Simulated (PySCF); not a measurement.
## Excited-state calculation, with input and output: C$_{6}$H$_{10}$OSi

- system: C$_{6}$H$_{10}$OSi
- method: TDA LDA/3-21G, vertical, gas phase, core orbitals frozen in the response (PySCF 2.14.0)

The geometry comes from this level: GFN2-xTB. It belongs to a series of runs on one base structure; here: LDA/3-21G; 25 states, TDA; guess huckel.

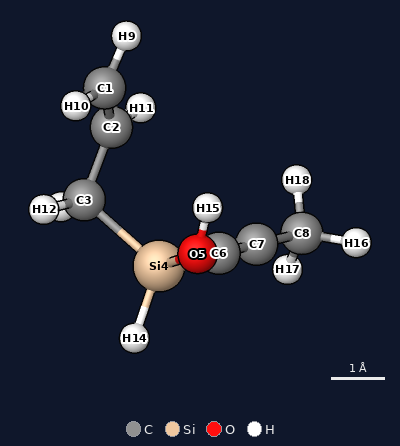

The structure as given in the input (ball-and-stick view, seen at a tilt; atoms are numbered from 1 in the order of the input).

## Input
```
{"job": {"kind": "uv", "xc": "LDA", "basis": "3-21G", "nstates": 25, "ntriplets": 2, "tda": true, "scf": {"guess": "huckel"}}, "charge": 0, "multiplicity": 1}
C     -2.975469     0.683565     0.040072
C     -1.820556     0.417623    -0.547145
C     -1.314439    -0.948041    -0.838114
Si    -0.002596    -1.458471     0.467006
O     -0.623268    -1.348232     1.968439
C      1.442077    -0.329561     0.218662
C      2.371538     0.411148     0.018823
C      3.488880     1.297872    -0.215852
H     -3.291066     1.690056     0.257707
H     -3.665540    -0.100394     0.309852
H     -1.147361     1.225381    -0.806475
H     -2.137170    -1.663127    -0.823649
H     -0.865874    -0.973534    -1.830019
H      0.373868    -2.863890     0.379695
H     -1.173375    -0.611264     2.221364
H      3.990035     1.525728     0.724576
H      4.201019     0.823829    -0.891014
H      3.140537     2.227626    -0.665582
```

The first line tells a small driver script what to run in PySCF; the rest is the geometry in Å.

Launched with:
```bash
OMP_NUM_THREADS=1 python <driver script> task.json out
```

## Output
```
final grid: 144104 points
cycle   1  E = -581.8193309446  dE =  7.008e+00  |g| = 5.279e+00  |ddm| = 7.424e+00
cycle   2  E = -515.4894191128  dE =  6.633e+01  |g| = 1.120e+01  |ddm| = 3.155e+01
cycle   3  E = -590.2651131950  dE = -7.478e+01  |g| = 2.902e+00  |ddm| = 3.113e+01
cycle   4  E = -591.7321649858  dE = -1.467e+00  |g| = 1.154e+00  |ddm| = 3.879e+00
cycle   5  E = -592.0163864259  dE = -2.842e-01  |g| = 8.831e-01  |ddm| = 2.618e+00
cycle   6  E = -592.1218334891  dE = -1.054e-01  |g| = 6.686e-01  |ddm| = 1.511e+00
cycle   7  E = -592.2218314322  dE = -1.000e-01  |g| = 2.200e-01  |ddm| = 7.412e-01
cycle   8  E = -592.2329517575  dE = -1.112e-02  |g| = 9.437e-02  |ddm| = 2.914e-01
cycle   9  E = -592.2351851831  dE = -2.233e-03  |g| = 2.796e-02  |ddm| = 1.149e-01
cycle  10  E = -592.2353969646  dE = -2.118e-04  |g| = 7.398e-03  |ddm| = 3.832e-02
cycle  11  E = -592.2354096799  dE = -1.272e-05  |g| = 2.849e-03  |ddm| = 1.127e-02
cycle  12  E = -592.2354116794  dE = -2.000e-06  |g| = 3.639e-04  |ddm| = 3.207e-03
cycle  13  E = -592.2354117147  dE = -3.526e-08  |g| = 1.221e-04  |ddm| = 6.720e-04
cycle  14  E = -592.2354117169  dE = -2.213e-09  |g| = 6.038e-05  |ddm| = 1.973e-04
cycle  15  E = -592.2354117175  dE = -6.717e-10  |g| = 4.182e-05  |ddm| = 1.164e-04
cycle  16  E = -592.2354117180  dE = -4.295e-10  |g| = 1.083e-05  |ddm| = 5.160e-05
converged SCF energy = -592.2354117180

Static polarisability (au): isotropic 81.352, principal 53.907 76.671 113.478

Singlet excitations
state   eV       nm        f      main configurations
  1   5.5314    224.1   0.03155   H->L 0.60, H->L+1 0.37
  2   5.8498    211.9   0.00617   H-1->L 0.46, H-2->L 0.34, H->L+1 0.13
  3   5.9748    207.5   0.00535   H-2->L 0.39, H-1->L 0.34, H-1->L+1 0.10
  4   6.0724    204.2   0.03013   H->L+2 0.83
  5   6.2077    199.7   0.03724   H-3->L 0.27, H-1->L+1 0.17, H->L+1 0.16
  6   6.3217    196.1   0.00990   H-2->L+1 0.38, H-3->L 0.31, H-1->L+1 0.22
  7   6.5130    190.4   0.05172   H-1->L+1 0.32, H-2->L+1 0.22, H-2->L+2 0.14
  8   6.6396    186.7   0.00943   H-1->L+2 0.63, H-2->L+2 0.16
  9   6.6973    185.1   0.04162   H-4->L 0.60, H-2->L+2 0.14, H-3->L 0.13
 10   6.7744    183.0   0.01182   H-3->L+1 0.60, H-4->L 0.17, H-2->L+2 0.11
 11   7.0630    175.5   0.00810   H-3->L+2 0.75, H-4->L+1 0.18
 12   7.1406    173.6   0.04491   H-4->L+1 0.64, H-3->L+2 0.17
 13   7.4240    167.0   0.04091   H-4->L+2 0.92
 14   7.7288    160.4   0.01031   H-5->L 0.94
 15   7.8177    158.6   0.04843   H->L+3 0.74
 16   8.0311    154.4   0.30778   H-6->L 0.31, H->L+3 0.17
 17   8.1580    152.0   0.08704   H-5->L+1 0.64
 18   8.1860    151.5   0.16995   H-5->L+1 0.28, H-2->L+3 0.21, H-1->L+3 0.11
 19   8.3348    148.8   0.00780   H-5->L+2 0.77, H-6->L 0.08
 20   8.3570    148.4   0.01703   H-6->L 0.28, H-2->L+3 0.20, H->L+4 0.15
 21   8.4442    146.8   0.00457   H->L+4 0.47, H-1->L+3 0.33, H-2->L+3 0.16
 22   8.5153    145.6   0.06942   H->L+4 0.24, H-1->L+3 0.20, H-6->L+1 0.14
 23   8.6354    143.6   0.02090   H->L+5 0.55, H-6->L+1 0.19, H-7->L 0.13
 24   8.7262    142.1   0.03779   H-7->L 0.41, H-6->L+1 0.36
 25   8.8080    140.8   0.05998   H-7->L 0.31, H->L+5 0.20, H-6->L+1 0.12

Triplet excitations (Tamm-Dancoff, eV): 4.7711 5.3569
```

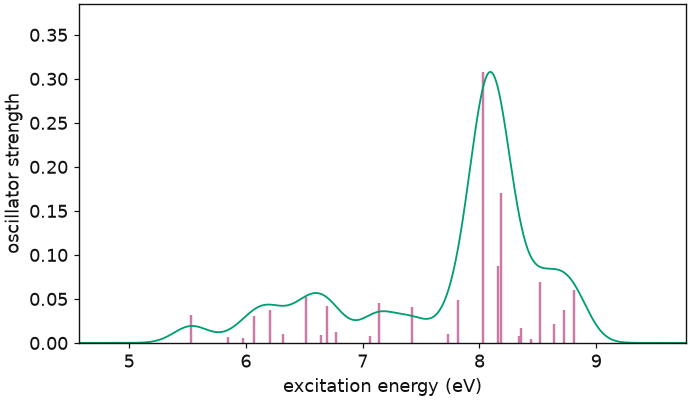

Computed excitations as sticks (degenerate states added up, dark ones marked on the axis), with a Gaussian envelope of 0.35 eV full width at half maximum, scaled to the tallest. Of the 25 states the lowest lies at 5.53 eV (f = 0.032); the strongest line is at 8.03 eV, or 154 nm (f = 0.308).

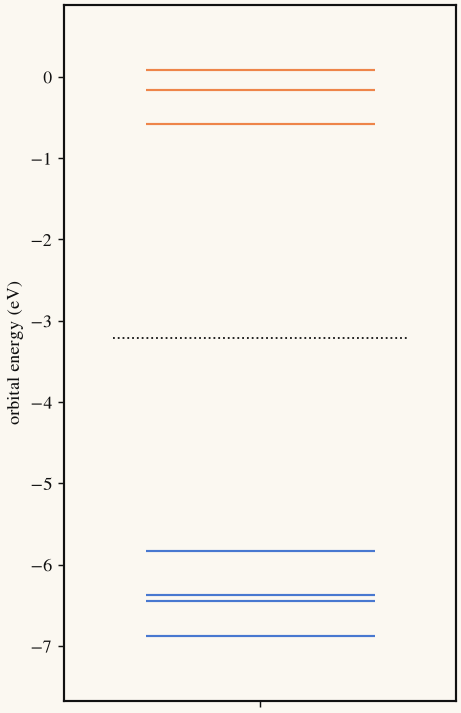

Orbital energies near the frontier; the dotted line parts filled from empty levels, and levels within 0.02 eV of each other stand side by side. Highest filled −5.83 eV, lowest empty −0.59 eV, 5.24 eV apart.

## Key numbers

- outcome: converged
- total energy: −592.235412 hartree
- HOMO: −5.83 eV
- LUMO: −0.59 eV
- dipole moment: 2.42 D
- mean polarisability: 81.35 a.u.
- lowest singlet excitation: 5.53 eV
- hardware: 1 CPU thread, shared host
- wall time: 17 s
- peak memory: 0.48 GiB

## Notes

Settings chosen away from the usual ones: LDA/3-21G; 25 states, TDA; guess huckel.

Hardware used: one thread of Arm Neoverse N1. The machine was shared with other jobs.
